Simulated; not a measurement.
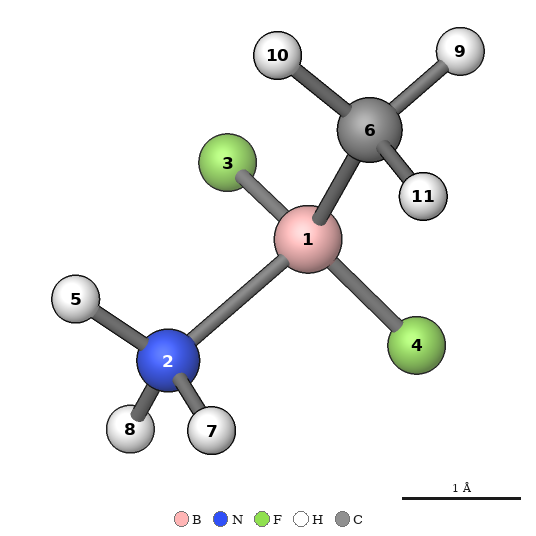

Computed geometry: PBE0-D4/def2-TZVP optimisation.

Estimate the angles N2–B1–F3, N2–B1–C6, F3–B1–F4, F3–B1–C6, B1–N2–H5, B1–N2–H8, B1–C6–H9, B1–C6–H10.

```csv
angle,degrees
N2–B1–F3,101.6
N2–B1–C6,108.9
F3–B1–F4,112.0
F3–B1–C6,115.4
B1–N2–H5,111.2
B1–N2–H8,107.8
B1–C6–H9,109.1
B1–C6–H10,112.9
```

Timing: the PBE0-D4/def2-TZVP run behind this (11 atoms in its input) needed 71 s of wall time on 4 threads of Arm Neoverse V2. The host was shared, so the time is rough. The program was a development build.
